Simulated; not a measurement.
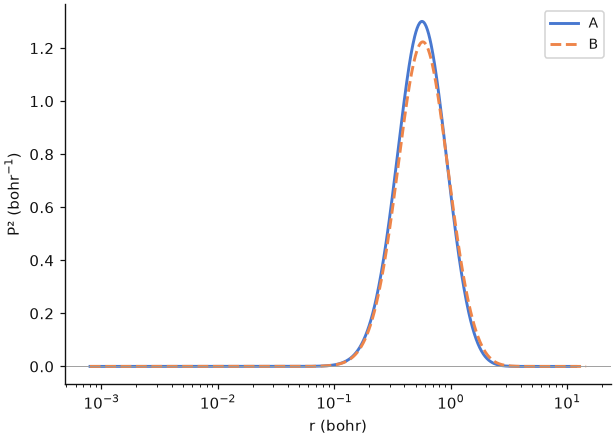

Two charge states of europium were computed: Eu in [Xe] 4f5 6s2 6p2; Eu⁺ in [Xe] 4f4 6s2 6p2. Level of theory: scalar-relativistic Kohn-Sham, PBE, spin-unpolarised, spherical densities, finite nucleus. Computed with the in-house radial solver.

The plot shows P² of the 4f orbital in both runs (large components where relativistic).

> Assign A and B.

A is Eu⁺ in [Xe] 4f4 6s2 6p2 (⟨r⟩ = 0.787 bohr, eigenvalue −39.5 eV); B is Eu in [Xe] 4f5 6s2 6p2 (⟨r⟩ = 0.830 bohr, eigenvalue −21.9 eV). Fewer electrons screen less, so the orbital shrinks.

Timing: of two timed runs behind this, the shorter took 0.1 s of wall time and the longer 0.11 s, on one thread (processor not recorded).
